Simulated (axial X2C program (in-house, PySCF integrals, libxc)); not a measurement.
Relativistic diatomic calculation for FrO

FrO, single determinant with M_S = 1/2 and |Λ| = 1 (not the lowest found). Computed at this level: PBE0, spin-free X2C-1e, Fr dyall-cv3z, O dyall-av3z (cores contracted) (axial X2C program (in-house, PySCF integrals, libxc)).

Input:
```
{"zs": [87, 8], "q": 0, "bas": ["dyall-cv3z", "dyall-av3z"], "levels": ["PBE0", "HF", "PBEsol"], "cc": true, "r0": 2.75, "thr": -2.0, "nmax": 90, "npts": 10, "nst": 2, "ntry": 6}
```

The line is the task of a batch: nuclear charges, charge, bases, the levels to run, a first guess of the distance and further settings. This report covers PBE0 without spin-orbit coupling. The log is that of the reference distance 2.34 Å, started from orbitals converged before.

The run was one of a batch that the task file lists, launched with:
```bash
python <driver script> task.json out
```

Log:
```
spin-free X2C-1e  PBE0
basis functions 235  fitting functions 1209  grid points 5081
iter        total energy     max residual
   1     -24340.480669177     2.11e-05
   2     -24340.480669179     1.97e-05
converged
one-electron -33477.75041715  Coulomb 9427.12695556  exact exchange -110.11889302  xc functional -337.13461320  nuclear repulsion 157.39629863
```

The points of the curve:

| R (Å) | E (hartree) | dipole (D; origin at the first atom, positive when the second is positive) | highest filled (eV) | lowest empty (eV) |
| --- | --- | --- | --- | --- |
| 2.129 | −24340.455303 | −4.93 | −5.13 | −2.43 |
| 2.200 | −24340.466805 | −5.49 | −5.12 | −2.14 |
| 2.270 | −24340.475052 | −6.03 | −5.08 | −1.88 |
| 2.340 | −24340.480669 | −6.55 | −5.03 | −1.64 |
| 2.422 | −24340.484590 | −7.14 | −4.95 | −1.40 |
| 2.504 | −24340.486316 | −7.70 | −4.81 | −1.18 |
| 2.609 | −24340.486160 | −8.39 | −4.55 | −1.08 |

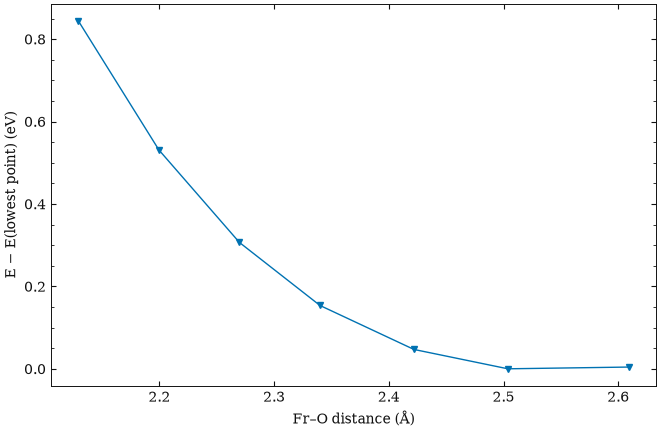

*Energy at 7 bond lengths, for one set of occupations held fixed; the line joins the points.*

The lowest point is at 2.50 Å; the points are too few or too rough near it for spectroscopic constants. The lowest point lies 2.65 eV below Fr + O.

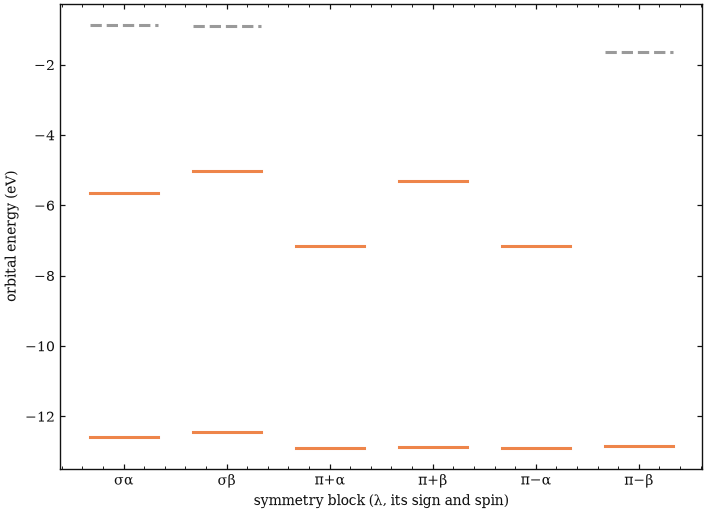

*Orbital energies near the frontier at 2.34 Å, filled (solid) and empty (dashed); a label such as π−α means λ = −1 and α spin.*

The highest filled orbital (σβ; 78 % O p, 9 % Fr p) lies at −5.03 eV, the lowest empty one (π−β; 83 % O p, 13 % Fr d) at −1.64 eV.

Summary:

- outcome: converged
- largest ⟨S²⟩ along the curve: 0.76
- hardware: 1 thread of Arm Neoverse V1, 24 GiB of memory available, shared host
- wall time: 5.1 s

Remarks:

Limits: 7 of the 10 points asked for were kept.
